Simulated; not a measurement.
## Run report: Si$_{2}$H$_{5}$Cl, frequency calculation

- system: Si$_{2}$H$_{5}$Cl
- method: HF/3-21G, RHF

The geometry was optimised with HF/3-21G. Figures and captions count atoms from 1; the log counts them from 0 in places.

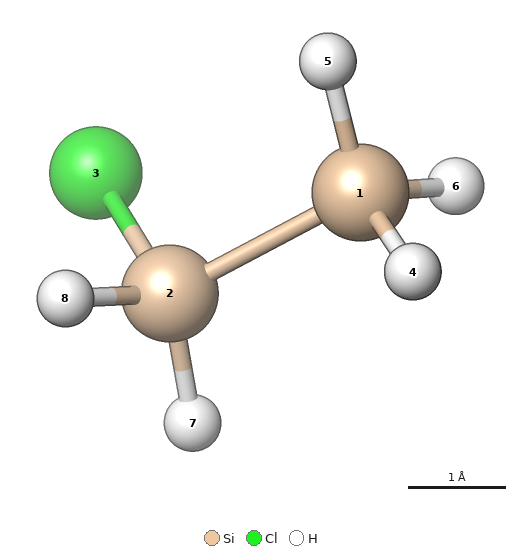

*The input geometry (ball-and-stick view, seen at an oblique angle; atoms are numbered from 1 in the order of the input).*

Bond lengths as drawn: Cl–Si 2.21 Å, H–Si 1.48 to 1.49 Å and Si–Si 2.37 Å.

**Key numbers**

| quantity | value |
| --- | --- |
| outcome | converged |
| total energy | −1035.012265 hartree |
| basis functions | 49 |
| largest force | 0.001 eV/Å |
| zero-point energy | 0.045005 hartree |
| dipole moment | 3.74 D |
| wavenumbers, lowest and highest | 104 and 2335 cm⁻¹ |
| hardware | 1 thread of Arm Neoverse V1, 24 GiB of memory available, shared host |
| wall time | 18 s |
| peak memory | 0.091 GiB |

**The input**
```yaml
crystal:
  periodic: [false, false, false]
  atoms:
    - {symbol: Si, position_ang: [-0.727738, 0.906093, -0.401630]}
    - {symbol: Si, position_ang: [0.529337, -0.973761, 0.314468]}
    - {symbol: Cl, position_ang: [2.511487, -0.219261, 0.931771]}
    - {symbol: H, position_ang: [-2.071868, 0.430999, -0.823374]}
    - {symbol: H, position_ang: [-0.031952, 1.541209, -1.546304]}
    - {symbol: H, position_ang: [-0.857148, 1.856117, 0.729059]}
    - {symbol: H, position_ang: [-0.041775, -1.643487, 1.501821]}
    - {symbol: H, position_ang: [0.781757, -1.955008, -0.761612]}
basis:
  gaussian: {orbitals: 3-21G.json}
hamiltonian: {xc: hf}
phonons: {temperatures: {t_min: 298.15, t_max: 298.15, t_step: 1}}
```

Run as:
```bash
dft run job.yaml --threads 1 --pin off --max-ram 3480MiB --events-out events.jsonl --progress --plain --runs-dir runs
```

**Log**
```
Functional definition: HF
  name "HF"
  exchange = exact_x
  correlation = 0
571 factors; integrals over basis functions are off by at most 2.8e-4 eV
mean field evaluation 1: about -28163.2115 eV, gradient 1.4e1 eV
mean field evaluation 2: about -28163.2126 eV, gradient 1.4e1 eV
mean field evaluation 4: about -28164.1118 eV, gradient 1.1e0 eV
mean field evaluation 8: about -28164.1185 eV, gradient 1.1e-5 eV
mean field -28164.11850517 eV, -1035.0122647400 hartree, gradient 5.0e-5 eV, S^2 0.000000; 0 other end points of the search recorded, 0 dependent functions left out
the calculation of the forces begins
reference -28164.11850517 eV, -1035.0122647400 hartree; 25, 25 occupied and 24, 24 virtual orbitals, 571 factors
these checks for a lower state are left out or cut short: stability, starts, cluster_reference, orbital_swaps, neighbouring_geometries, increment
571 factors; integrals over basis functions are off by at most 2.8e-4 eV
mean field evaluation 16: about -28164.1184 eV, gradient 1.0e-6 eV
mean field -28164.11842364 eV, -1035.0122617435 hartree, gradient 1.0e-6 eV, S^2 0.000000; 0 other end points of the search recorded, 0 dependent functions left out
[... from here on the field's lines of each further geometry are left out, up to the last ...]
the calculation of the forces begins
reference -28164.11846937 eV, -1035.0122634243 hartree; 25, 25 occupied and 24, 24 virtual orbitals, 571 factors
these checks for a lower state are left out or cut short: stability, starts, cluster_reference, orbital_swaps, neighbouring_geometries, increment
571 factors; integrals over basis functions are off by at most 2.8e-4 eV
mean field -28164.11847005 eV, -1035.0122634492 hartree, gradient 2.6e-6 eV, S^2 0.000000; 0 other end points of the search recorded, 0 dependent functions left out
the calculation of the forces begins
reference -28164.11847005 eV, -1035.0122634492 hartree; 25, 25 occupied and 24, 24 virtual orbitals, 571 factors
Total energy: -28164.11850517 eV, -1035.0122647400 hartree
Atom 0 at    -0.727738     0.906093    -0.401630 Å, force     0.000546    -0.000185     0.000210 eV/Å
Atom 1 at     0.529337    -0.973761     0.314468 Å, force     0.000031    -0.000233     0.000003 eV/Å
Atom 2 at     2.511487    -0.219261     0.931771 Å, force    -0.000015     0.000445    -0.000100 eV/Å
Atom 3 at    -2.071868     0.430999    -0.823374 Å, force     0.000156    -0.000159     0.000013 eV/Å
Atom 4 at    -0.031952     1.541209    -1.546304 Å, force    -0.000039     0.000246    -0.000045 eV/Å
Atom 5 at    -0.857148     1.856117     0.729059 Å, force    -0.000160     0.000202    -0.000004 eV/Å
Atom 6 at    -0.041775    -1.643487     1.501821 Å, force    -0.000222    -0.000112     0.000035 eV/Å
Atom 7 at     0.781757    -1.955008    -0.761612 Å, force    -0.000297    -0.000203    -0.000112 eV/Å
Dipole moment:    -0.727035    -0.133437    -0.246138 e Å
Vibrations: 104.03 121.30 390.88 391.12 469.61 569.63 618.25 744.91 845.30 928.72 995.46 1005.84 1010.23 2284.86 2304.40 2310.20 2325.37 2335.00 cm⁻¹, zero-point energy 1.224661 eV
```

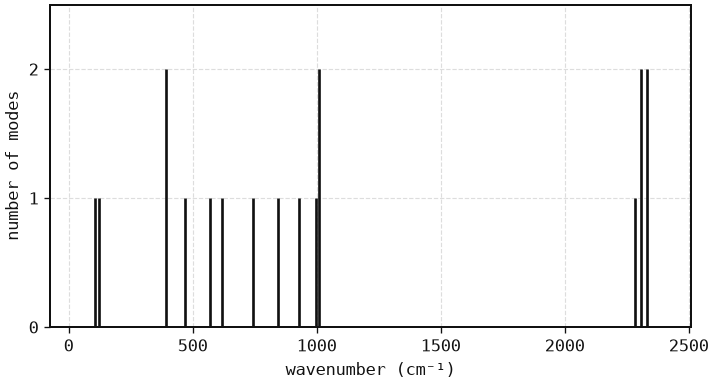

*Harmonic vibrational wavenumbers from the force constants; neighbouring modes closer than 10 cm⁻¹ are counted in one stick.*

18 modes from 104 to 2335 cm⁻¹, none imaginary.

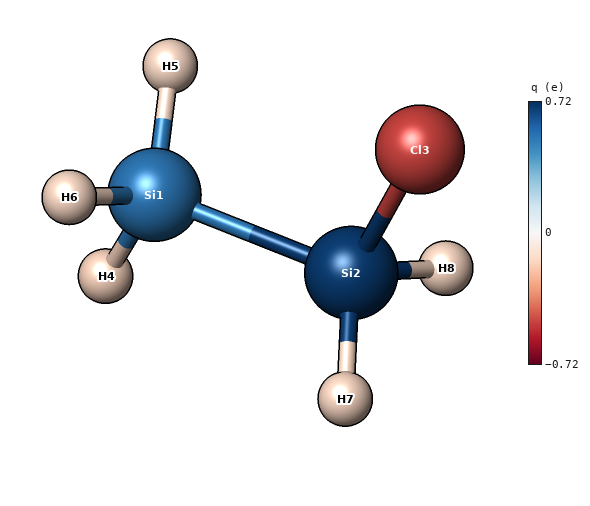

*Mulliken charges, as the colour of each atom (ball-and-stick view, seen at a tilt; atoms are numbered from 1 in the order of the input; Mulliken charges depend strongly on the basis).*

By element: Si +0.52 to +0.68, Cl −0.49 and H −0.15 to −0.14 e.
